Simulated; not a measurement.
# Atoms in Cu₂Te

Cu₂Te (space group Aem2, No. 39), with a = 4.584 Å, b = 7.279 Å and c = 7.068 Å. This is the relaxed structure, by PBEsol.

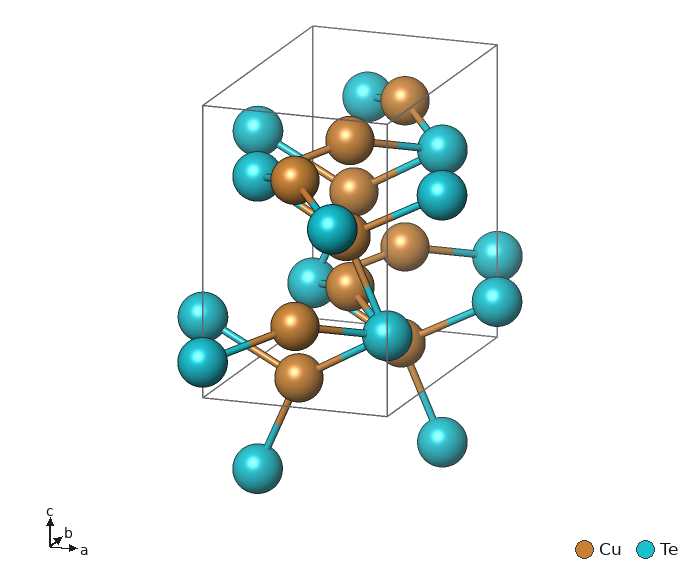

The frame is the conventional cell. Atoms beyond the cell are drawn where they complete the neighbours of those inside.

Of the 8 Cu atoms in the cell, 4 have three Te neighbours, two at 2.52 Å and one at 2.69 Å. The other 4 have two Te neighbours, 2.49 Å away. Each Te is bound to five Cu. The bonds link all atoms into one three-dimensional net.

The conventional cell holds 4 formula units in 235.8 Å³, which makes a density of 7.17 g/cm³. The structure was constructed for the calculation and doesn't come from an experiment.

Cost of the run (cell relaxation, PBEsol, Cu2Te, 6 atoms, k-mesh 8×8×8, cutoff 420 eV): 88 s of wall time on 8 threads of Arm Neoverse V2, shared host.
